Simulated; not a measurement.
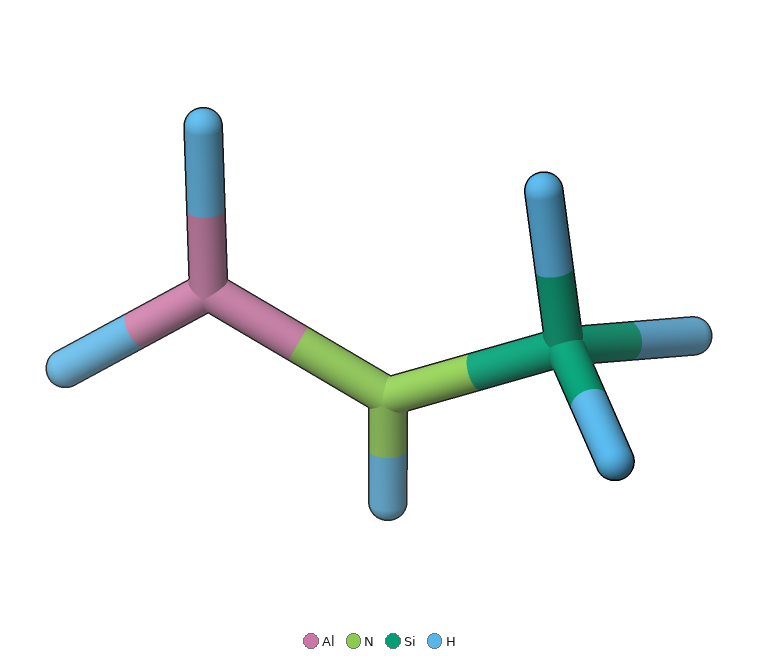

Computed geometry: PBE0-D4/def2-TZVP optimisation. No frequency run is at hand to confirm it as a minimum. Method: RKS PBE0-D4/def2-TZVP.

Q: What is the dispersion correction?

A: −13.5 kJ/mol.

Q: Give the dipole moment at this level.

A: 0.95 D.

Timing: the PBE0-D4/def2-TZVP relaxation behind this (9 atoms in its input) took 33 s on 2 threads of Intel Xeon 6975P-C. The host was shared, and the program was a development build.
